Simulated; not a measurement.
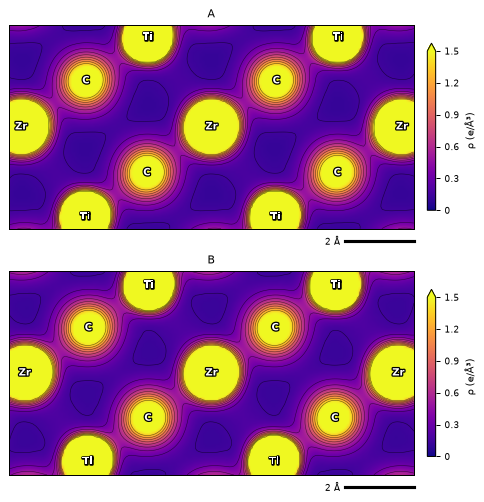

ZrTi$_{3}$C$_{4}$. The valence electron density of two cells that differ in size, on the (001) plane of each (indices in the axes of the calculation cell), at one length scale and on one colour scale: A has 11.6 Å³ an atom and B 11.0.

Space group I4/mmm; a structure generated by program, which may or may not match a known phase; computed without spin polarisation.

Method: DFT PBE, scalar-relativistic, plane waves, PAW.

### What does the compression do to the bonding and the properties?

From the larger cell to the smaller, one Zr–C contact goes from 2.31 to 2.27 Å, and the density at its midpoint from 0.48 to 0.52 e/Å³; Ti–C goes from 2.20 to 2.16 Å, and the density at its midpoint from 0.48 to 0.52 e/Å³; the pressure goes from −12 to 0.0 GPa.

Of two timed runs behind this (inputs of 8 atoms), the shorter took 11 s of wall time and the longer 19 s, on 4 threads of Intel Xeon 6975P-C (Granite Rapids). The hosts were shared, and the program was a development build.
